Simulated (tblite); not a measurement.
# Geometry relaxation, with input and output: C4H13FOSi3 (part 1 of 2)

System: C4H13FOSi3.
Method: GFN2-xTB geometry optimisation, gas phase (tblite 0.8.0).

It belongs to a series of runs on one base structure; here: SiH2 inserted into a C-F bond.

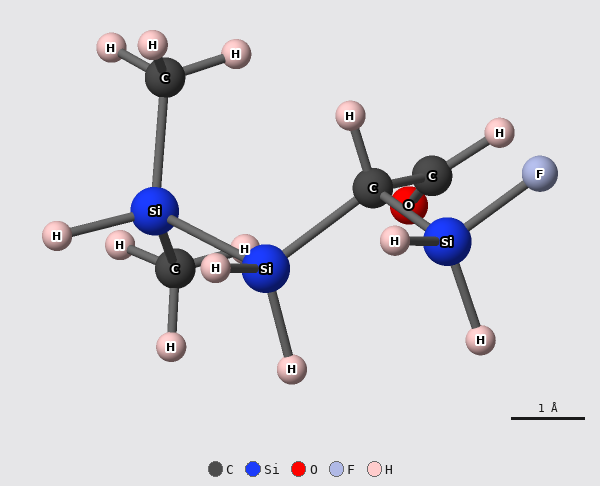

Figure 1. The structure as given in the input (ball-and-stick view, seen at a tilt). Bond lengths as drawn: C–C 1.51 Å, C–H 1.09 to 1.12 Å, C–O 1.23 Å, C–Si 1.83 to 1.87 Å, F–Si 1.60 Å, H–Si 1.48 to 1.50 Å and Si–Si 2.33 Å.

The input
```
{"job": {"kind": "relax", "xc": "GFN2-xTB", "basis": "xTB"}, "charge": 0, "multiplicity": 1}
C     -2.048900     0.789800    -1.944600
Si    -1.471000    -0.718900    -1.077800
C     -2.281100    -0.962300     0.576100
Si     0.829700    -0.607900    -0.752600
C      1.238800     0.088700     0.925800
C      0.777400     1.492600     1.215300
O      0.027300     2.146000     0.498800
Si     3.100600    -0.028600     1.027500
F      3.507200     0.534900     2.469300
H     -3.131600     0.720200    -2.159100
H     -1.538400     0.931600    -2.897000
H     -1.910600     1.691300    -1.341700
H     -1.755000    -1.906000    -1.912600
H     -1.922700    -1.860500     1.074000
H     -3.376600    -1.053200     0.454500
H     -2.114500    -0.106400     1.249500
H      1.471800     0.143500    -1.850100
H      1.334400    -2.018700    -0.814600
H      0.801600    -0.539400     1.704900
H      1.120800     1.916500     2.191200
H      3.559100    -1.433700     0.947200
H      3.771000     0.799700    -0.001500
```

The first line tells a small driver script what to run in tblite; the rest is the geometry in Å.

Machine: 1 CPU thread, shared host.

Run as:
```bash
OMP_NUM_THREADS=1 python <driver script> task.json out
```

Output
```
step      E/eV     max force
  0    -794.19448    1.895
  1    -794.34734    2.008
  2    -794.38159    0.931
  3    -794.40153    0.319
  4    -794.42285    0.504
  5    -794.44905    0.804
  6    -794.48268    0.755
  7    -794.50884    0.461
  8    -794.52530    0.287
  9    -794.53533    0.286
 10    -794.54350    0.283
 11    -794.55131    0.290
 12    -794.55957    0.348
 13    -794.56832    0.374
 14    -794.57663    0.300
 15    -794.58354    0.222
 16    -794.58978    0.256
 17    -794.59689    0.328
 18    -794.60538    0.356
 19    -794.61384    0.307
 20    -794.62065    0.248
 21    -794.62619    0.246
 22    -794.63108    0.239
 23    -794.63514    0.184
 24    -794.63790    0.125
 25    -794.63961    0.106
 26    -794.64113    0.100
 27    -794.64292    0.093
 28    -794.64486    0.090
 29    -794.64674    0.100
 30    -794.64848    0.105
 31    -794.65008    0.096
 32    -794.65147    0.088
 33    -794.65265    0.078
 34    -794.65375    0.084
 35    -794.65497    0.082
 36    -794.65618    0.090
 37    -794.65710    0.075
 38    -794.65770    0.052
 39    -794.65814    0.053
 40    -794.65856    0.044
 41    -794.65904    0.049
 42    -794.65951    0.063
 43    -794.66005    0.076
 44    -794.66071    0.062
 45    -794.66148    0.074
 46    -794.66217    0.093
 47    -794.66265    0.075
 48    -794.66299    0.049
 49    -794.66329    0.042
 50    -794.66364    0.072
 51    -794.66408    0.103
 52    -794.66458    0.118
 53    -794.66502    0.085
 54    -794.66534    0.037
 55    -794.66558    0.050
 56    -794.66586    0.086
 57    -794.66628    0.112
 58    -794.66689    0.106
 59    -794.66755    0.060
 60    -794.66805    0.061
 61    -794.66841    0.064
 62    -794.66870    0.066
 63    -794.66897    0.051
 64    -794.66921    0.033
 65    -794.66946    0.052
 66    -794.66978    0.068
 67    -794.67025    0.079
 68    -794.67079    0.069
 69    -794.67121    0.045
 70    -794.67149    0.038
 71    -794.67172    0.052
 72    -794.67198    0.046
 73    -794.67241    0.040
 74    -794.67276    0.041
 75    -794.67318    0.052
 76    -794.67362    0.052
 77    -794.67410    0.043
 78    -794.67455    0.041
 79    -794.67492    0.042
 80    -794.67518    0.036
 81    -794.67533    0.029
 82    -794.67543    0.022
 83    -794.67552    0.024
 84    -794.67562    0.027
 85    -794.67568    0.020
 86    -794.67572    0.012
 87    -794.67574    0.014
 88    -794.67578    0.015
 89    -794.67583    0.015
 90    -794.67588    0.013
 91    -794.67591    0.010
```

Trajectory as extended XYZ (Å, eV, eV/Å), 22 of the 92 frames kept, from step=0 to step=91
```
22
Properties=species:S:1:pos:R:3:forces:R:3 step=0 energy=-794.19448
C    -2.0489    0.7898   -1.9446   -1.1870   1.2220  -0.7060
Si   -1.4710   -0.7189   -1.0778    1.4170  -1.0120  -0.1240
C    -2.2811   -0.9623    0.5761   -1.0940   0.1900   0.9270
Si    0.8297   -0.6079   -0.7526   -1.0980  -0.6300  -1.4100
C     1.2388    0.0887    0.9258   -0.0090   0.9810   0.8010
C     0.7774    1.4926    1.2153   -1.1070   0.2400  -0.8640
O     0.0273    2.1460    0.4988    1.2380  -0.9840   0.8580
Si    3.1006   -0.0286    1.0275    0.9440  -0.3140  -0.5040
F     3.5072    0.5349    2.4693    0.2290   0.1240   0.2930
H    -3.1316    0.7202   -2.1591    0.4620   0.1400  -0.0070
H    -1.5384    0.9316   -2.8970   -0.0740   0.0370   0.1400
H    -1.9106    1.6913   -1.3417    0.0690  -0.1750  -0.1590
H    -1.7550   -1.9060   -1.9126   -0.1140   0.0090   0.0020
H    -1.9227   -1.8605    1.0740   -0.0850   0.0700   0.0100
H    -3.3766   -1.0532    0.4545    0.4990  -0.0350   0.2150
H    -2.1145   -0.1064    1.2495   -0.0310  -0.3590  -0.2630
H     1.4718    0.1435   -1.8501    0.1460  -0.0930   0.2900
H     1.3344   -2.0187   -0.8146    0.1140   0.4940   0.0990
H     0.8016   -0.5394    1.7049    0.0910   0.0100   0.1000
H     1.1208    1.9165    2.1912   -0.0760  -0.2080  -0.3380
H     3.5591   -1.4337    0.9472   -0.1370   0.4800   0.1700
H     3.7710    0.7997   -0.0015   -0.1970  -0.1870   0.4700
22
Properties=species:S:1:pos:R:3:forces:R:3 step=4 energy=-794.42285
C    -2.0726    0.8087   -1.9574   -0.2120   0.1320  -0.0950
Si   -1.4501   -0.7387   -1.0847   -0.1870  -0.1050  -0.0690
C    -2.3019   -0.9623    0.5924   -0.1660   0.0260   0.0420
Si    0.7961   -0.6224   -0.7915   -0.0530   0.0610  -0.0010
C     1.2468    0.1012    0.9287    0.0240  -0.0300  -0.0330
C     0.7600    1.4796    1.2126    0.2820  -0.4160   0.0370
O     0.0501    2.1282    0.4964   -0.1640   0.1100  -0.3500
Si    3.1307   -0.0317    1.0235   -0.0200   0.0320   0.0560
F     3.5244    0.5375    2.4757    0.1960   0.0360   0.0920
H    -3.1368    0.7313   -2.1682    0.0340   0.1290  -0.0600
H    -1.5443    0.9406   -2.8979   -0.0910   0.0770   0.0060
H    -1.9074    1.6935   -1.3468   -0.0080  -0.0420  -0.0750
H    -1.7655   -1.9133   -1.9173   -0.1150  -0.0610  -0.0390
H    -1.9323   -1.8578    1.0815   -0.0790  -0.0170   0.0950
H    -3.3771   -1.0578    0.4679    0.0040  -0.0300   0.1260
H    -2.1163   -0.1133    1.2472   -0.0270  -0.0560  -0.0280
H     1.4850    0.1393   -1.8358    0.1560   0.0030   0.0620
H     1.3474   -1.9923   -0.8091    0.1710   0.1280   0.0300
H     0.8132   -0.5346    1.7108    0.1750   0.0350  -0.0160
H     1.1155    1.9035    2.1760   -0.0570  -0.1110   0.0070
H     3.5564   -1.4176    0.9596    0.0470  -0.0020   0.1310
H     3.7683    0.7977    0.0192    0.0900   0.1010   0.0800
22
Properties=species:S:1:pos:R:3:forces:R:3 step=9 energy=-794.53533
C    -2.1209    0.8268   -1.9821    0.0850  -0.1020   0.0330
Si   -1.5256   -0.7582   -1.1129    0.0840   0.0880   0.0690
C    -2.3416   -0.9746    0.6036    0.0360  -0.0290  -0.0570
Si    0.7554   -0.6084   -0.8175    0.0930  -0.0410   0.0540
C     1.2760    0.0731    0.9009    0.0900  -0.0390   0.0680
C     0.7742    1.4250    1.1684   -0.1260   0.2420  -0.0870
O     0.0862    2.0765    0.4193    0.1450  -0.1410  -0.0240
Si    3.1633   -0.0129    1.0555    0.1410   0.0000  -0.0290
F     3.6139    0.5480    2.5015   -0.0380  -0.0070  -0.0610
H    -3.1789    0.7976   -2.2098   -0.1190   0.0730   0.0050
H    -1.5840    0.9792   -2.9130   -0.0110  -0.0750  -0.0840
H    -1.9132    1.6961   -1.3664   -0.0880   0.0040   0.0800
H    -1.8289   -1.9489   -1.9406   -0.0900   0.0780   0.0410
H    -1.9750   -1.8580    1.1209    0.0340  -0.0270  -0.0770
H    -3.4173   -1.0738    0.5285   -0.1290   0.0320   0.0080
H    -2.1296   -0.1224    1.2431   -0.0330   0.0650  -0.0350
H     1.5565    0.1398   -1.7970   -0.0750   0.0600   0.0040
H     1.4288   -1.9216   -0.7946   -0.0250  -0.0770  -0.0620
H     0.8899   -0.5365    1.7195   -0.0190  -0.2020   0.0200
H     1.0784    1.8381    2.1535   -0.1010   0.0250  -0.0090
H     3.5757   -1.4054    1.0283    0.0670   0.0210   0.0800
H     3.8063    0.8399    0.0736    0.0770   0.0490   0.0610
22
Properties=species:S:1:pos:R:3:forces:R:3 step=13 energy=-794.56832
C    -2.1342    0.8243   -1.9889   -0.1010   0.0730   0.0150
Si   -1.5266   -0.7496   -1.1063   -0.0050  -0.0050  -0.0280
C    -2.3605   -0.9781    0.6003   -0.0370   0.0820  -0.0070
Si    0.7707   -0.6116   -0.8052   -0.0250  -0.0210  -0.0240
C     1.3003    0.0618    0.9186   -0.0190  -0.0570  -0.0650
C     0.7782    1.4226    1.1511    0.0190  -0.3480   0.1350
O     0.1132    2.0478    0.3646    0.1010  -0.0050  -0.0840
Si    3.1957   -0.0087    1.0557   -0.0630   0.0110   0.0290
F     3.6322    0.5538    2.5020    0.0050   0.0530   0.0690
H    -3.2003    0.8318   -2.2142    0.0840  -0.1200   0.0450
H    -1.6026    0.9680   -2.9293   -0.0440  -0.0090   0.1160
H    -1.9376    1.6890   -1.3581    0.0520  -0.0060  -0.0760
H    -1.8708   -1.9327   -1.9328   -0.0040   0.0760   0.0440
H    -1.9794   -1.8626    1.1089   -0.0440   0.0640  -0.0470
H    -3.4447   -1.0692    0.5464    0.1170  -0.0110  -0.0600
H    -2.1437   -0.1155    1.2279   -0.0200  -0.0410   0.0250
H     1.5550    0.1579   -1.7860   -0.0920   0.0180   0.0310
H     1.4455   -1.9277   -0.8094   -0.0520  -0.0240  -0.0530
H     0.9132   -0.5833    1.7189    0.0820   0.1230  -0.0510
H     1.0369    1.8330    2.1481   -0.0980   0.1390  -0.0270
H     3.6049   -1.4015    1.0694    0.0880   0.0100   0.0010
H     3.8441    0.8698    0.1009    0.0550  -0.0010   0.0140
22
Properties=species:S:1:pos:R:3:forces:R:3 step=17 energy=-794.59689
C    -2.1571    0.8284   -1.9857    0.0850  -0.0250   0.0490
Si   -1.5316   -0.7363   -1.1045   -0.0320   0.0360   0.0290
C    -2.3763   -0.9657    0.5922    0.0720   0.0070   0.0180
Si    0.7718   -0.6212   -0.8040   -0.0660   0.0020  -0.0200
C     1.3235    0.0340    0.9194    0.0360  -0.0300   0.0540
C     0.7764    1.3765    1.1468    0.0610   0.2660  -0.1820
O     0.1751    2.0000    0.3035    0.0020  -0.0970  -0.0420
Si    3.2212    0.0001    1.0671    0.0540   0.0150   0.0610
F     3.6494    0.5715    2.5158   -0.0540   0.0340   0.0210
H    -3.2173    0.8336   -2.2095   -0.0910  -0.1120   0.0510
H    -1.6282    0.9591   -2.9240    0.0260   0.0410  -0.0430
H    -1.9469    1.6914   -1.3649    0.0290   0.1280  -0.0010
H    -1.9123   -1.9052   -1.9195    0.0210  -0.0600  -0.0540
H    -1.9941   -1.8529    1.0894    0.0140  -0.0090   0.0340
H    -3.4547   -1.0676    0.5456   -0.0480   0.0210  -0.1210
H    -2.1613   -0.1123    1.2262    0.0000   0.0580   0.1020
H     1.5333    0.1804   -1.7692   -0.0340   0.0260  -0.0420
H     1.4491   -1.9367   -0.8368   -0.0570  -0.0040  -0.0470
H     0.9540   -0.6090    1.7173    0.0100  -0.1070   0.1440
H     0.9718    1.8469    2.1341   -0.0460  -0.1950   0.0030
H     3.6537   -1.3896    1.1086    0.0460   0.0750  -0.0410
H     3.8902    0.8938    0.1346   -0.0300  -0.0710   0.0280
22
Properties=species:S:1:pos:R:3:forces:R:3 step=22 energy=-794.63108
C    -2.1677    0.8399   -1.9734   -0.0110   0.0300  -0.0410
Si   -1.5349   -0.7187   -1.0945    0.0590  -0.0220   0.0040
C    -2.3830   -0.9437    0.5961   -0.0420  -0.0140   0.0270
Si    0.7658   -0.6273   -0.7997    0.0690   0.0480   0.0660
C     1.3539   -0.0029    0.9361   -0.0560   0.0150  -0.0170
C     0.7931    1.3480    1.1083   -0.0160  -0.2330   0.0520
O     0.2417    1.9386    0.2104    0.0370   0.0400  -0.0340
Si    3.2536    0.0119    1.0969   -0.0800   0.0030  -0.0020
F     3.6430    0.6069    2.5457   -0.0510   0.0300   0.0540
H    -3.2378    0.7953   -2.1756    0.1210   0.0720   0.0560
H    -1.6534    0.9600   -2.9238   -0.0620   0.0150  -0.0090
H    -1.9536    1.7269   -1.3809   -0.0880  -0.0530  -0.0380
H    -1.9425   -1.8848   -1.9165    0.0730   0.0400   0.0270
H    -2.0059   -1.8413    1.0796   -0.0390   0.0180   0.0710
H    -3.4611   -1.0534    0.5013    0.0580   0.0490   0.0360
H    -2.1854   -0.0994    1.2543   -0.0490  -0.0580  -0.0320
H     1.4879    0.2099   -1.7646    0.0130  -0.0250  -0.0200
H     1.4237   -1.9487   -0.8873   -0.0110   0.0060  -0.0270
H     1.0042   -0.6487    1.7508    0.0140   0.1090  -0.0410
H     0.8877    1.8104    2.1125    0.0070  -0.0530  -0.0680
H     3.7293   -1.3571    1.1335    0.0590  -0.0610  -0.0010
H     3.9311    0.8976    0.1732   -0.0050   0.0440  -0.0620
22
Properties=species:S:1:pos:R:3:forces:R:3 step=26 energy=-794.64113
C    -2.1656    0.8424   -1.9727    0.0050  -0.0210   0.0190
Si   -1.5247   -0.7133   -1.0878    0.0030   0.0440   0.0260
C    -2.3856   -0.9412    0.5993    0.0170  -0.0020  -0.0120
Si    0.7730   -0.6238   -0.7939   -0.0030  -0.0390  -0.0800
C     1.3601   -0.0173    0.9376    0.0390  -0.0430  -0.0170
C     0.7895    1.3215    1.0957    0.0340   0.0890  -0.0290
O     0.2715    1.9204    0.1814    0.0170  -0.0370   0.0150
Si    3.2590    0.0154    1.1064    0.0360  -0.0090  -0.0190
F     3.6270    0.6212    2.5593   -0.0660  -0.0130  -0.0360
H    -3.2336    0.7946   -2.1568   -0.0650   0.0020  -0.0140
H    -1.6694    0.9649   -2.9307   -0.0090   0.0050  -0.0180
H    -1.9686    1.7351   -1.3886    0.0340   0.0140   0.0300
H    -1.9354   -1.8743   -1.9125    0.0740   0.0170   0.0190
H    -2.0168   -1.8367    1.0923   -0.0440  -0.0060   0.0340
H    -3.4606   -1.0410    0.4924   -0.0380  -0.0100   0.0170
H    -2.2000   -0.1005    1.2613    0.0090   0.0330   0.0010
H     1.4782    0.2138   -1.7678    0.0520  -0.0100  -0.0170
H     1.4134   -1.9496   -0.9075    0.0270  -0.0170  -0.0100
H     1.0181   -0.6477    1.7612   -0.0350  -0.0430   0.0240
H     0.8637    1.7843    2.0971   -0.0340  -0.0010   0.0440
H     3.7600   -1.3506    1.1399   -0.0020   0.0430   0.0170
H     3.9365    0.9021    0.1772   -0.0520   0.0060   0.0050
22
Properties=species:S:1:pos:R:3:forces:R:3 step=30 energy=-794.64848
C    -2.1689    0.8450   -1.9703   -0.0570   0.0500   0.0070
Si   -1.5146   -0.6987   -1.0754   -0.0250  -0.0150   0.0050
C    -2.3892   -0.9386    0.6035   -0.0530   0.0330   0.0570
Si    0.7824   -0.6292   -0.8074    0.0540   0.0160   0.0560
C     1.3682   -0.0357    0.9349   -0.0230   0.0270   0.0080
C     0.8023    1.3087    1.0857   -0.0720  -0.0740   0.0200
O     0.2974    1.9023    0.1609    0.0320   0.0480  -0.0130
Si    3.2643    0.0151    1.1057   -0.0360   0.0000  -0.0100
F     3.5927    0.6299    2.5629   -0.0130   0.0080  -0.0040
H    -3.2406    0.7970   -2.1440   -0.0160  -0.0240   0.0100
H    -1.6876    0.9695   -2.9372    0.0030  -0.0170   0.0490
H    -1.9716    1.7400   -1.3883    0.0420   0.0140  -0.0040
H    -1.9023   -1.8603   -1.9022    0.0250  -0.0500  -0.0250
H    -2.0401   -1.8330    1.1137    0.0200   0.0090  -0.0330
H    -3.4655   -1.0328    0.4922   -0.0140   0.0050  -0.0320
H    -2.2096   -0.0948    1.2637    0.0210   0.0350   0.0180
H     1.4902    0.2118   -1.7776    0.0460  -0.0300  -0.0030
H     1.4156   -1.9582   -0.9273    0.0250  -0.0080  -0.0130
H     1.0193   -0.6543    1.7684    0.0150  -0.0310  -0.0800
H     0.8361    1.7632    2.0945    0.0190  -0.0020  -0.0210
H     3.7863   -1.3390    1.1502    0.0250  -0.0120   0.0110
H     3.9247    0.9117    0.1762   -0.0190   0.0200  -0.0040
22
Properties=species:S:1:pos:R:3:forces:R:3 step=35 energy=-794.65497
C    -2.1802    0.8512   -1.9596    0.0520  -0.0500   0.0290
Si   -1.5113   -0.6909   -1.0645    0.0220  -0.0070  -0.0090
C    -2.3994   -0.9260    0.6132    0.0450   0.0070  -0.0590
Si    0.7961   -0.6325   -0.8125   -0.0340  -0.0340  -0.0670
C     1.3660   -0.0470    0.9306    0.0290  -0.0540  -0.0290
C     0.7969    1.2922    1.0805    0.0140   0.0460  -0.0250
O     0.3265    1.8996    0.1458   -0.0120   0.0200  -0.0080
Si    3.2601    0.0154    1.1034    0.0270   0.0120   0.0150
F     3.5604    0.6393    2.5637    0.0090   0.0020  -0.0190
H    -3.2521    0.7958   -2.1288    0.0000   0.0280   0.0440
H    -1.7021    0.9672   -2.9277    0.0040  -0.0230  -0.0150
H    -1.9647    1.7493   -1.3889   -0.0400   0.0070   0.0180
H    -1.8650   -1.8620   -1.8984   -0.0110  -0.0030   0.0130
H    -2.0542   -1.8234    1.1209    0.0130   0.0210  -0.0130
H    -3.4739   -1.0219    0.4864   -0.0020   0.0410   0.0120
H    -2.2147   -0.0814    1.2721   -0.0330  -0.0020   0.0050
H     1.5171    0.1979   -1.7847    0.0130  -0.0300   0.0210
H     1.4266   -1.9658   -0.9456   -0.0080   0.0390   0.0170
H     1.0218   -0.6768    1.7531   -0.0220  -0.0610   0.0100
H     0.8173    1.7439    2.0887   -0.0170  -0.0030   0.0400
H     3.8126   -1.3300    1.1613   -0.0260   0.0590  -0.0040
H     3.9062    0.9253    0.1737   -0.0240  -0.0160   0.0250
22
Properties=species:S:1:pos:R:3:forces:R:3 step=39 energy=-794.65814
C    -2.1805    0.8496   -1.9499   -0.0110   0.0290  -0.0200
Si   -1.5051   -0.6893   -1.0610   -0.0070   0.0010  -0.0130
C    -2.4005   -0.9160    0.6108   -0.0070   0.0040   0.0190
Si    0.7988   -0.6380   -0.8223    0.0190   0.0090   0.0110
C     1.3650   -0.0590    0.9249   -0.0140   0.0090  -0.0020
C     0.7970    1.2848    1.0745    0.0160  -0.0440   0.0240
O     0.3438    1.9001    0.1365    0.0070  -0.0070   0.0080
Si    3.2584    0.0187    1.1048   -0.0300   0.0170   0.0020
F     3.5459    0.6474    2.5644    0.0170   0.0160   0.0120
H    -3.2547    0.7992   -2.1096    0.0090  -0.0160   0.0270
H    -1.7108    0.9605   -2.9229   -0.0010  -0.0030  -0.0130
H    -1.9690    1.7539   -1.3870    0.0150  -0.0170   0.0250
H    -1.8490   -1.8635   -1.8935   -0.0340  -0.0100   0.0060
H    -2.0587   -1.8131    1.1201    0.0040  -0.0060  -0.0010
H    -3.4761   -1.0070    0.4835    0.0150   0.0100  -0.0170
H    -2.2240   -0.0748    1.2766    0.0140   0.0180  -0.0210
H     1.5337    0.1858   -1.7857    0.0140   0.0080  -0.0210
H     1.4314   -1.9662   -0.9542    0.0040  -0.0320   0.0100
H     1.0216   -0.6998    1.7421   -0.0140   0.0220  -0.0270
H     0.8017    1.7306    2.0874   -0.0080  -0.0270  -0.0040
H     3.8258   -1.3172    1.1674   -0.0100   0.0060  -0.0040
H     3.8948    0.9326    0.1758    0.0010   0.0130  -0.0030
22
Properties=species:S:1:pos:R:3:forces:R:3 step=43 energy=-794.66005
C    -2.1808    0.8526   -1.9467    0.0150  -0.0450   0.0290
Si   -1.5027   -0.6882   -1.0624    0.0250  -0.0140   0.0070
C    -2.3999   -0.9081    0.6111    0.0230   0.0050  -0.0300
Si    0.8052   -0.6414   -0.8303    0.0080  -0.0140  -0.0240
C     1.3632   -0.0675    0.9192    0.0060  -0.0060   0.0070
C     0.7978    1.2733    1.0736   -0.0540   0.0480  -0.0250
O     0.3581    1.8974    0.1341    0.0060  -0.0050   0.0150
Si    3.2526    0.0267    1.1080    0.0380   0.0020   0.0060
F     3.5420    0.6574    2.5667   -0.0030   0.0110  -0.0040
H    -3.2563    0.7971   -2.0892   -0.0100   0.0040  -0.0200
H    -1.7175    0.9566   -2.9239   -0.0360   0.0440   0.0140
H    -1.9666    1.7531   -1.3786    0.0340  -0.0060  -0.0230
H    -1.8506   -1.8677   -1.8881   -0.0290   0.0130   0.0110
H    -2.0606   -1.8070    1.1196   -0.0160   0.0200   0.0120
H    -3.4745   -0.9938    0.4767   -0.0020  -0.0110  -0.0020
H    -2.2253   -0.0645    1.2740    0.0310   0.0030  -0.0100
H     1.5491    0.1790   -1.7916   -0.0040  -0.0040  -0.0070
H     1.4351   -1.9736   -0.9557   -0.0100  -0.0060   0.0050
H     1.0159   -0.7114    1.7294   -0.0150  -0.0210   0.0250
H     0.7889    1.7128    2.0885    0.0000  -0.0280   0.0170
H     3.8296   -1.3044    1.1702   -0.0060  -0.0130   0.0010
H     3.8866    0.9409    0.1781   -0.0020   0.0240  -0.0040
```

The GFN2-xTB geometry optimisation behind this (22 atoms in its input) took 0.91 s of wall time on one thread of Arm Neoverse V2, with a peak memory of 0.18 GiB. The machine was shared, so the time is rough.
